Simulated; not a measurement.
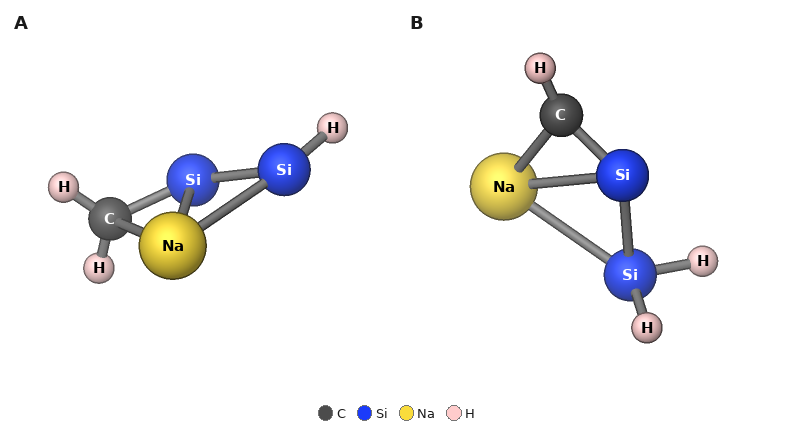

2 stationary structures of one formula. Geometries: PBE0-D4/def2-TZVP. Electronic energies: RHF-CCSD(T) (frozen core)/def2-TZVPP, without zero-point energy. No frequency run is at hand to confirm each as a minimum. Each is one conformer, not always the lowest.

Which structure is the most stable?

Answer. A is lowest (Cs); B lies 9.2 kcal/mol above it (Cs).

Give E(B) − E(A) in kcal/mol at these levels too: PBE0-D4/def2-TZVP; RHF-CCSD(T) (frozen core)/def2-TZVPP; PBE-D4/def2-TZVPP; PBE0-D4/def2-TZVPP; B3LYP-D4/def2-TZVPP; r2SCAN-D4/def2-TZVPP; ωB97M-V/def2-TZVPP.

| level | E(B) − E(A) (kcal/mol) |
| --- | --- |
| PBE0-D4/def2-TZVP | +12.7 |
| RHF-CCSD(T) (frozen core)/def2-TZVPP | +9.2 |
| PBE-D4/def2-TZVPP | +12.2 |
| PBE0-D4/def2-TZVPP | +12.8 |
| B3LYP-D4/def2-TZVPP | +10.3 |
| r2SCAN-D4/def2-TZVPP | +11.5 |
| ωB97M-V/def2-TZVPP | +9.8 |

Timing: 14 timed runs behind this (inputs of 7 atoms) took 2.4 to 64 s of wall time each (median 5.8 s), on 2 threads of Arm Neoverse V2. The hosts were shared, and the program was a development build.
